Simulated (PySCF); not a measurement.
# NMR shielding calculation of C$_{6}$H$_{12}$ClFO

C$_{6}$H$_{12}$ClFO, SMILES CC[C@@H](COC)[C@H](F)Cl, computed with GIAO CAM-B3LYP/6-31G* NMR shielding, non-relativistic, gas phase (PySCF 2.14.0).

The geometry comes from this level: GFN2-xTB. Figures and captions count atoms from 1; the log counts them from 0 in places.

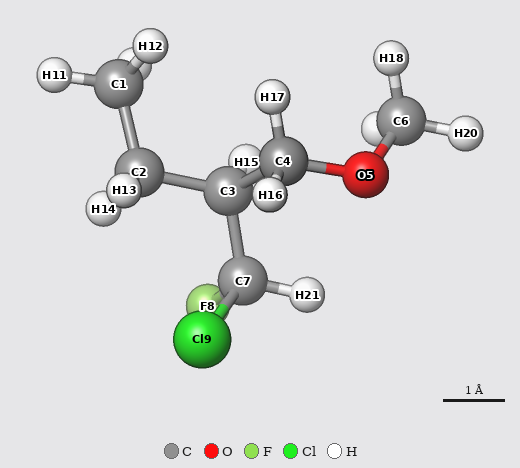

Figure 1. The structure (ball-and-stick view, seen on its broad side; atoms are numbered from 1 in the order of the input).

**The input**
```
{"job": {"xc": "CAM-B3LYP", "basis": "6-31G*", "kind": "nmr", "pop": false}, "charge": 0, "multiplicity": 1}
C      1.975714    -1.248758     0.784468
C      1.666134     0.179446     0.352811
C      0.284026     0.318644    -0.294885
C     -0.858854     0.261008     0.732294
O     -2.139342     0.334990     0.153354
C     -2.584674    -0.856244    -0.450014
C      0.160606     1.614100    -1.090926
F      0.977456     1.583500    -2.181245
Cl     0.606529     3.039850    -0.121806
H      1.907211    -1.929576    -0.061172
H      2.985098    -1.302628     1.183797
H      1.289792    -1.586643     1.556876
H      1.729896     0.846673     1.213569
H      2.415750     0.497139    -0.374901
H      0.157451    -0.491996    -1.022252
H     -0.789939     1.126901     1.396202
H     -0.766959    -0.654169     1.331336
H     -2.528626    -1.698186     0.250055
H     -2.011179    -1.105142    -1.349695
H     -3.622908    -0.686494    -0.727824
H     -0.862102     1.774528    -1.451438
```

The first line tells a small driver script what to run in PySCF; the rest is the geometry in Å.

Launched with:
```bash
OMP_NUM_THREADS=1 python <driver script> task.json out
```

**Log**
```
coarse grid: 17752 points
cycle   1  E = -870.8326079709  dE =  1.216e+00  |g| = 8.246e-01  |ddm| = 3.960e+00
cycle   2  E = -870.7848951455  dE =  4.771e-02  |g| = 1.022e+00  |ddm| = 1.423e+00
cycle   3  E = -870.9706308318  dE = -1.857e-01  |g| = 6.277e-02  |ddm| = 7.907e-01
cycle   4  E = -870.9713586857  dE = -7.279e-04  |g| = 3.114e-02  |ddm| = 8.618e-02
cycle   5  E = -870.9715903777  dE = -2.317e-04  |g| = 6.091e-03  |ddm| = 3.639e-02
cycle   6  E = -870.9715993330  dE = -8.955e-06  |g| = 1.338e-03  |ddm| = 7.536e-03
final grid: 166272 points
cycle   7  E = -870.9056283632  dE = -3.035e-05  |g| = 5.558e-03  |ddm| = 1.809e-02
cycle   8  E = -870.9056288031  dE = -4.399e-07  |g| = 5.807e-03  |ddm| = 9.587e-03
cycle   9  E = -870.9056353733  dE = -6.570e-06  |g| = 6.246e-04  |ddm| = 4.497e-03
cycle  10  E = -870.9056354438  dE = -7.052e-08  |g| = 1.840e-04  |ddm| = 6.236e-04
cycle  11  E = -870.9056354510  dE = -7.239e-09  |g| = 3.241e-05  |ddm| = 2.039e-04
cycle  12  E = -870.9056354513  dE = -2.676e-10  |g| = 1.096e-05  |ddm| = 4.519e-05
```

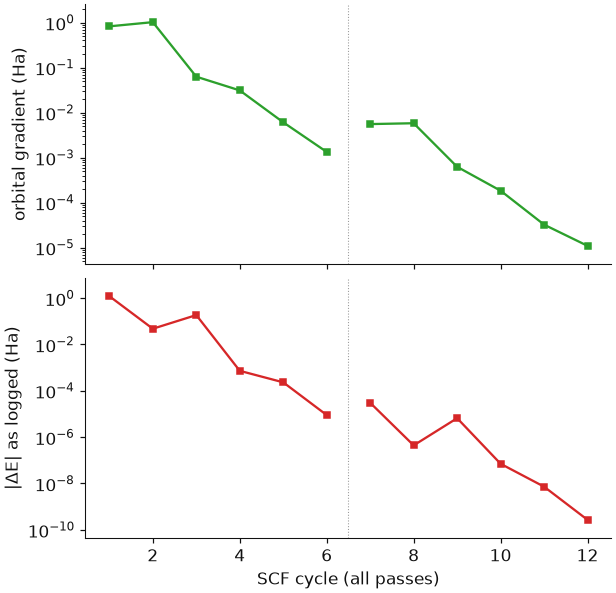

Figure 2. Convergence of the self-consistent field: orbital gradient and size of the energy change against the SCF cycle. The dotted line marks the change from a coarse to the final integration grid. The first 6 cycles use a coarse grid, the final grid takes over at cycle 7, and the field converges after 12 cycles in all.

```
converged SCF energy = -870.9056354513

GIAO shielding tensors (ppm)
atom      isotropic    diamagn.    paramagn.     s11        s22        s33       span
  0 C      182.149     246.459     -64.310    170.156    181.465    194.828     24.672
  1 C      176.201     242.945     -66.744    166.296    180.086    182.220     15.924
  2 C      150.944     245.013     -94.068    140.831    142.684    169.318     28.487
  3 C      126.442     245.799    -119.357     95.870    109.785    173.671     77.801
  4 O      333.999     388.399     -54.400    319.570    329.589    352.838     33.268
  5 C      140.138     244.799    -104.661    106.522    123.427    190.463     83.941
  6 C       89.441     245.829    -156.388     54.070     89.608    124.643     70.573
  7 F      352.229     471.104    -118.875    258.448    341.037    457.204    198.756
  8 Cl     792.958    1146.145    -353.187    547.270    782.550   1049.054    501.784
  9 H       31.710      30.455       1.254     27.617     29.965     37.547      9.930
 10 H       31.291      28.936       2.355     26.476     28.858     38.538     12.061
 11 H       31.533      30.751       0.782     26.505     31.241     36.852     10.347
 12 H       30.946      30.437       0.509     25.432     32.527     34.878      9.446
 13 H       30.467      30.152       0.315     24.343     32.163     34.895     10.552
 14 H       30.063      33.046      -2.983     27.854     29.242     33.091      5.237
 15 H       28.621      30.764      -2.144     25.263     29.507     31.092      5.830
 16 H       28.979      32.134      -3.155     23.461     31.192     32.284      8.823
 17 H       29.459      29.419       0.039     26.367     26.756     35.252      8.885
 18 H       28.863      30.405      -1.542     24.463     27.734     34.393      9.930
 19 H       28.713      28.811      -0.097     24.731     26.306     35.102     10.371
 20 H       25.745      29.150      -3.406     23.199     25.422     28.613      5.414
```

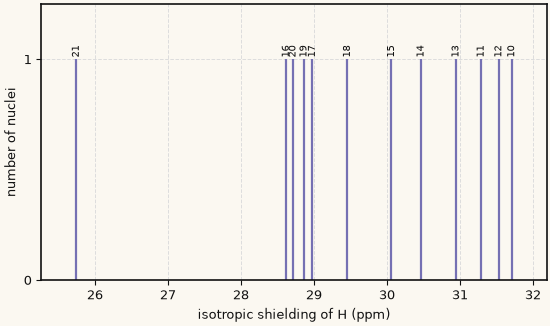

Figure 3. Isotropic shieldings of the hydrogen nuclei in this fixed geometry, labelled by atom number; shielding grows to the right, so chemical shift grows to the left. The least shielded is H21 (25.7 ppm), the most shielded H10 (31.7 ppm).

**Results in brief**

```json
{"quantity": "outcome", "value": "converged"}
{"quantity": "total energy", "value": "−870.905635 hartree"}
{"quantity": "HOMO", "value": "−8.82 eV"}
{"quantity": "LUMO", "value": "2.47 eV"}
{"quantity": "dipole moment", "value": "3.01 D"}
{"quantity": "isotropic shielding, C", "value": "89.4 to 182.1 ppm"}
{"quantity": "isotropic shielding, O", "value": "334.0 ppm"}
{"quantity": "isotropic shielding, F", "value": "352.2 ppm"}
{"quantity": "isotropic shielding, Cl", "value": "793.0 ppm"}
{"quantity": "isotropic shielding, H", "value": "25.7 to 31.7 ppm"}
{"quantity": "hardware", "value": "1 CPU thread, shared host"}
{"quantity": "wall time", "value": "34 s"}
{"quantity": "peak memory", "value": "0.92 GiB"}
```

Hardware: one thread of Arm Neoverse V1. The machine was shared with other jobs.
